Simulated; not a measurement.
```sh
dft run in.yaml --threads 2 --pin off --events-out ev --progress --plain --max-ram 4352MiB
```

```yaml
crystal:
  periodic: [false, false, false]
  atoms:
    - {symbol: C, position_ang: [-0.401700, 1.179745, -0.144347]}
    - {symbol: C, position_ang: [-0.032244, 0.000897, -0.412673]}
    - {symbol: C, position_ang: [1.220341, -3.420804, 1.135619]}
    - {symbol: F, position_ang: [0.338628, -1.148694, -0.537368]}
    - {symbol: H, position_ang: [-0.691402, 1.871544, -0.939602]}
    - {symbol: H, position_ang: [-0.433623, 1.517301, 0.898371]}
basis:
  gaussian: {orbitals: def2-TZVPP}
total_charge: 1
hamiltonian: {xc: {name: B3LYP}, dispersion: d4}
```

Work out the structure from the coordinates.

The species is C3H2F(+). Judged by distances it falls into 2 fragments: C2H2F, C. This geometry has Cs symmetry. All atoms lie on one plane. Coordination: 1 C trigonal planar; 1 C linear.

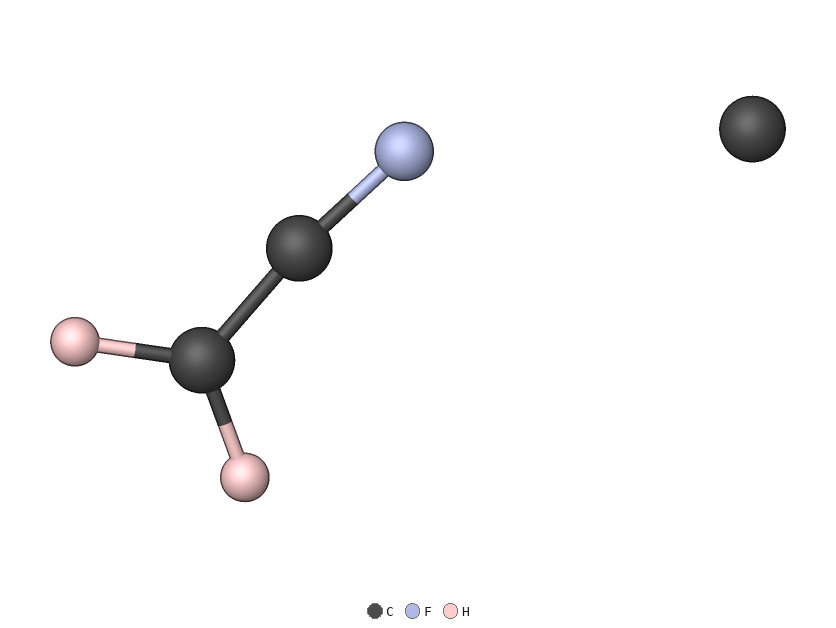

Time and hardware: the B3LYP-D4/def2-TZVPP run behind this (6 atoms in its input) needed 5.5 s (wall time) on 2 threads of Arm Neoverse V1. The host was shared, and the program was a development build.
